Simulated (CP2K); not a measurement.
# BNH3F3 (SMILES [NH3+][B-](F)(F)F) at GFN2-xTB

Aim: the energy change on altering one bond length of BNH3F3 at GFN2-xTB, from 2 runs. 

The results are computed with CP2K 2026.2.

### Step 1. The molecule

BNH3F3: 8 atoms, total charge 0, spin state singlet. SMILES: `[NH3+][B-](F)(F)F`. The shape is that of a PBE0-D4/def2-TZVP optimisation.

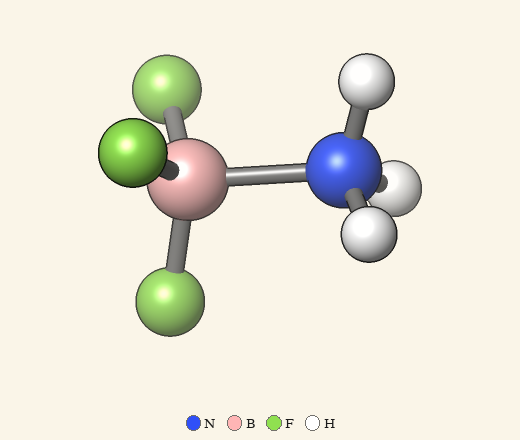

Viewed from a chosen angle; nitrogen blue, boron pink, fluorine green, hydrogen white.

### Step 2. A single-point energy at GFN2-xTB

job.inp

```
&GLOBAL
   PROJECT_NAME job
   RUN_TYPE ENERGY
   PRINT_LEVEL MEDIUM
&END GLOBAL
&FORCE_EVAL
   METHOD QS
   &DFT
      CHARGE 0
      MULTIPLICITY 1
      &QS
         METHOD XTB
         EPS_DEFAULT 1.0E-10
         &XTB
            GFN_TYPE TBLITE
            &TBLITE
               METHOD GFN2
            &END TBLITE
            CHECK_ATOMIC_CHARGES F
         &END XTB
      &END QS
      # cluster boundary conditions
      &POISSON
         PERIODIC NONE
         POISSON_SOLVER ANALYTIC
      &END POISSON
      &SCF
         SCF_GUESS ATOMIC
         EPS_SCF 1.0E-07
         MAX_SCF 150
         ADDED_MOS 2
         &DIAGONALIZATION
            ALGORITHM STANDARD
         &END DIAGONALIZATION
         &MIXING
            METHOD DIRECT_P_MIXING
            ALPHA 0.4
         &END MIXING
         &SMEAR ON
            METHOD FERMI_DIRAC
            ELECTRONIC_TEMPERATURE [K] 300
         &END SMEAR
      &END SCF
      # extra output
      &PRINT
         &MOMENTS
            PERIODIC F
            REFERENCE COM
            MAX_MOMENT 1
         &END MOMENTS
         &MO ON
            ENERGIES T
            OCCUPATION_NUMBERS T
            NDIGITS 6
            &EACH
               QS_SCF 0
            &END EACH
            ADD_LAST NUMERIC
         &END MO
         &HIRSHFELD OFF
         &END HIRSHFELD
      &END PRINT
   &END DFT
   &SUBSYS
      # vacuum box
      &CELL
         ABC [angstrom] 10.8 10.3 11.2
         PERIODIC NONE
      &END CELL
      &COORD
         N     -0.501800    -0.052400     0.645700
         B      0.531500     0.038700    -0.668100
         F      1.521100    -0.860400    -0.378100
         F     -0.251400    -0.312100    -1.733900
         F      0.943600     1.343300    -0.679400
         H     -1.280300     0.587300     0.522000
         H     -0.006300     0.194600     1.496700
         H     -0.864300    -0.996100     0.739300
      &END COORD
      &TOPOLOGY
         &CENTER_COORDINATES
         &END CENTER_COORDINATES
      &END TOPOLOGY
   &END SUBSYS
&END FORCE_EVAL
```

Run with:

```
OMP_NUM_THREADS=1 cp2k.psmp job.inp > job.out
```

Log:

```text
CP2K| version string:                                       CP2K version 2026.2
[...]
 GLOBAL| Method name                                                        CP2K
[...]
 GLOBAL| Run type                                                         ENERGY
[...]
                             - Atoms:                                          8
[...]
                             - Spherical basis functions:                     23
[...]
 Number of electrons:                                                         32
[...]
  *** SCF run converged in    14 steps ***
[...]
  Fermi energy:                                                -0.09325892270946
[...]
 TB_DIPOLE| Moment [Debye]         -3.95345213      -0.34902949       5.02760931
 TB_DIPOLE| Derivative [a.u.]       0.00000000       0.00000000       0.00000000
[...]
 ENERGY| Total FORCE_EVAL ( QS ) energy [hartree]            -20.038524049196010
[...]
```

It took 0.26 s on 1 thread of Arm Neoverse V1, shared host.

### Step 3. The distorted shape

molecule.inp

```
&GLOBAL
  PROJECT_NAME molecule
  RUN_TYPE ENERGY
  PRINT_LEVEL MEDIUM
&END
&FORCE_EVAL
  METHOD QS
  &DFT
    CHARGE 0
    MULTIPLICITY 1
    &QS
      METHOD XTB
      EPS_DEFAULT 1.0E-10
      &XTB
        GFN_TYPE TBLITE
        &TBLITE
          METHOD GFN2
        &END
        CHECK_ATOMIC_CHARGES F
      &END
    &END
    # isolated system
    &POISSON
      PERIODIC NONE
      POISSON_SOLVER ANALYTIC
    &END
    # self-consistent field
    &SCF
      SCF_GUESS ATOMIC
      EPS_SCF 1.0E-07
      MAX_SCF 150
      ADDED_MOS 2
      &DIAGONALIZATION
        ALGORITHM STANDARD
      &END
      &MIXING
        METHOD DIRECT_P_MIXING
        ALPHA 0.4
      &END
      &SMEAR ON
        METHOD FERMI_DIRAC
        ELECTRONIC_TEMPERATURE [K] 300
      &END
    &END
    &PRINT
      &MOMENTS
        PERIODIC F
        REFERENCE COM
        MAX_MOMENT 1
      &END
      &MO ON
        ENERGIES T
        OCCUPATION_NUMBERS T
        NDIGITS 6
        &EACH
          QS_SCF 0
        &END
        ADD_LAST NUMERIC
      &END
      &HIRSHFELD OFF
      &END
    &END
  &END
  &SUBSYS
    # box in angstrom
    &CELL
      ABC [angstrom] 10.8 10.3 11.9
      PERIODIC NONE
    &END
    &COORD
      N     -0.898177    -0.249988    -0.035060
      B      0.135123    -0.158888    -1.348860
      F      1.124723    -1.057988    -1.058860
      F     -0.647777    -0.509688    -2.414660
      F      0.547223     1.145712    -1.360160
      H     -1.676677     0.389712    -0.158760
      H     -0.006300     0.194600     1.496700
      H     -1.260677    -1.193688     0.058540
    &END
    &TOPOLOGY
      &CENTER_COORDINATES
      &END
    &END
  &END
&END
```

Run with:

```
OMP_NUM_THREADS=1 cp2k.psmp -i molecule.inp -o molecule.out
```

Log:

```text
CP2K| version string:                                       CP2K version 2026.2
[...]
 GLOBAL| Method name                                                        CP2K
[...]
 GLOBAL| Run type                                                         ENERGY
[...]
                             - Atoms:                                          8
[...]
                             - Spherical basis functions:                     23
[...]
 Number of electrons:                                                         32
[...]
  *** SCF run converged in    16 steps ***
[...]
  Fermi energy:                                                -0.42775000844830
[...]
 TB_DIPOLE| Moment [Debye]         -3.39337452      -0.11877280       5.63237497
 TB_DIPOLE| Derivative [a.u.]       0.00000000       0.00000000       0.00000000
[...]
 ENERGY| Total FORCE_EVAL ( QS ) energy [hartree]            -19.919263692418493
[...]
```

It took 0.26 s on 1 thread of Arm Neoverse V1, shared host.

### Step 4. What came out

Level: GFN2-xTB.

| quantity | value |
| --- | --- |
| first shape: total energy | -20.03852 Eh |
| first shape: dipole moment (from atomic charges alone) | 6.41 D |
| first shape: HOMO energy | -12.80 eV |
| first shape: LUMO energy | -1.66 eV |
| first shape: HOMO–LUMO gap | 11.14 eV |
| distorted shape: total energy | -19.91926 Eh |
| distorted shape: dipole moment (from atomic charges alone) | 6.58 D |
| distorted shape: HOMO energy | -12.61 eV |
| distorted shape: LUMO energy | -10.76 eV |
| distorted shape: HOMO–LUMO gap | 1.84 eV |
| energy change with the N1–H7 bond stretched from 1.015 to 1.827 Å | 3.245 eV |

**Reading.** With the N1–H7 bond stretched from 1.015 to 1.827 Å the energy rises by 3.25 eV (75 kcal/mol). The first shape isn't relaxed at this level, so the change isn't measured from a minimum. Mulliken charges (first shape) run from -0.36 on F4 to +0.63 on B2. Mulliken charges (distorted shape) run from -0.35 on F5 to +0.62 on B2.
